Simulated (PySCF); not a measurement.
## Electronic structure of C5H13AlFN in real space

```yaml
atoms:
  - { symbol: C, position_ang: [0.0608, 1.4272, 1.2609] }
  - { symbol: C, position_ang: [-0.2956, 0.3036, 0.2910] }
  - { symbol: Al, position_ang: [0.9036, -0.7009, -1.0096] }
  - { symbol: N, position_ang: [2.7968, -0.1527, -0.4653] }
  - { symbol: C, position_ang: [-1.1433, -0.8510, 0.8862] }
  - { symbol: C, position_ang: [-1.9949, -0.8057, -0.3819] }
  - { symbol: C, position_ang: [-1.4789, 0.6026, -0.6516] }
  - { symbol: F, position_ang: [-2.3599, 1.5651, -0.1885] }
  - { symbol: H, position_ang: [0.4992, 2.2690, 0.7246] }
  - { symbol: H, position_ang: [0.7773, 1.0747, 2.0033] }
  - { symbol: H, position_ang: [-0.8258, 1.7869, 1.7846] }
  - { symbol: H, position_ang: [0.9056, -0.1874, -2.4870] }
  - { symbol: H, position_ang: [1.0221, -2.2404, -0.7585] }
  - { symbol: H, position_ang: [3.4673, -0.5632, -1.1109] }
  - { symbol: H, position_ang: [2.9160, 0.8589, -0.4817] }
  - { symbol: H, position_ang: [3.0141, -0.4828, 0.4735] }
  - { symbol: H, position_ang: [-0.6201, -1.7952, 1.0727] }
  - { symbol: H, position_ang: [-1.7032, -0.5641, 1.7759] }
  - { symbol: H, position_ang: [-1.6148, -1.4953, -1.1432] }
  - { symbol: H, position_ang: [-3.0728, -0.9163, -0.2826] }
  - { symbol: H, position_ang: [-1.2625, 0.8837, -1.6936] }
```

Geometry: GFN2-xTB.

These are results of PBE0/pcSseg-1, SCF density, gas phase, non-relativistic (PySCF), not measurements.

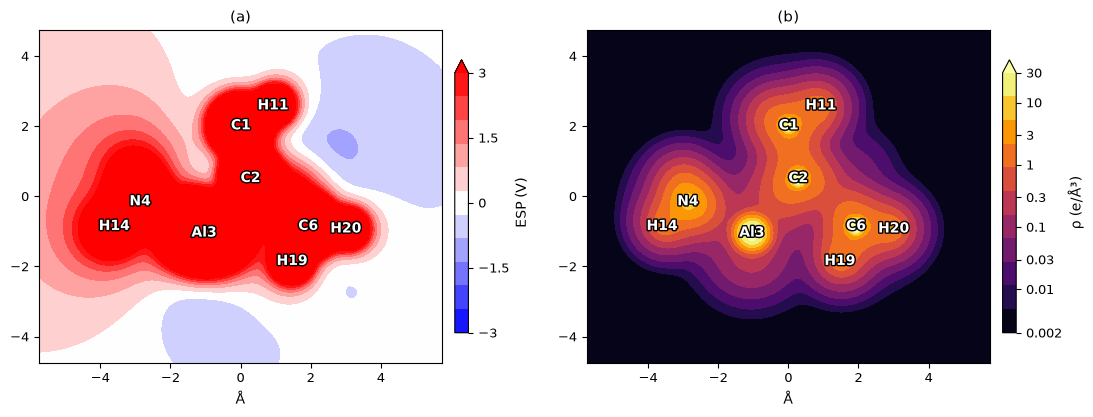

Figure 1. (a) molecular electrostatic potential; (b) total electron density on the plane of atoms H19, C6 and H20.

Question: Read the bonding off the picture.

Answer:
- The plane passes through C, Al, N and H nuclei.
- C–C (1.53 Å): ρ at the midpoint is about 1.6 e/Å³.
- C–Al (2.03 Å): ρ is about 0.64 e/Å³ halfway.
- Al–N (2.04 Å): ρ at the midpoint is about 0.48 e/Å³.
- N–H (1.02 Å): ρ at the midpoint is about 2.9 e/Å³.
- C–H (1.09 Å): ρ at the midpoint is about 2 e/Å³.
- In this plane, outside the dense part of the molecule, the potential is most negative (−0.9 V) near F8, which lies off the plane.

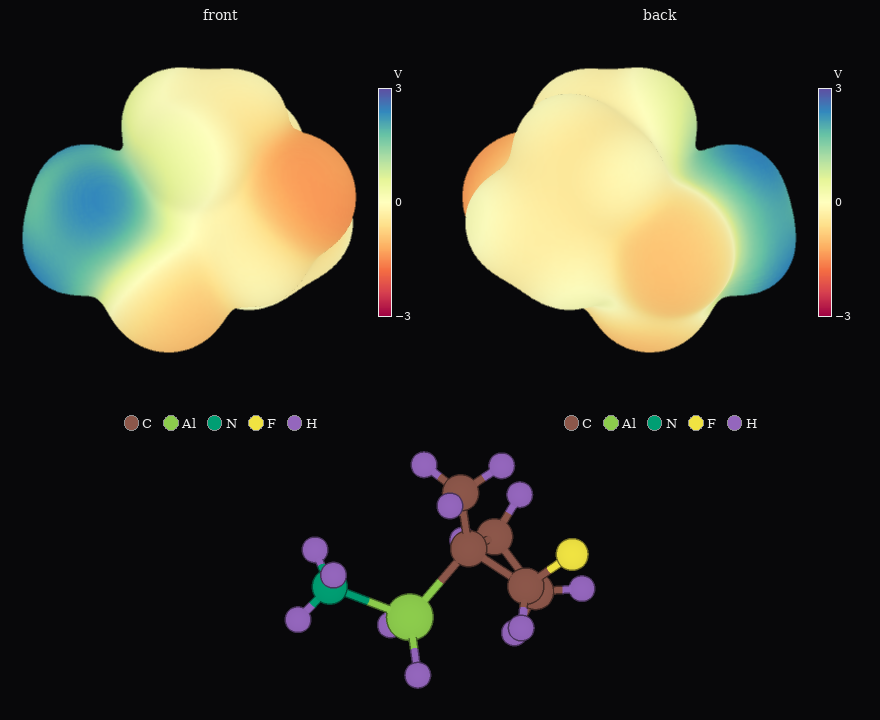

Figure 2. The molecular electrostatic potential painted on the density surface at 0.001 e/bohr³, seen from the front and from behind; the colour scale runs from red (negative) to blue (positive). The bare structure is drawn below in the same view.

Question: Describe the electrostatic potential map.

Answer: The most negative region (about −1.4 V) lies over F8, the most positive (about +2.4 V) over H14, H15 and H16.

Timing: the PBE0/pcSseg-1 NMR shielding run behind this (21 atoms in its input) took 40 s of wall time on one thread of Arm Neoverse V2, with a peak memory of 0.95 GiB. The host was shared with other jobs.
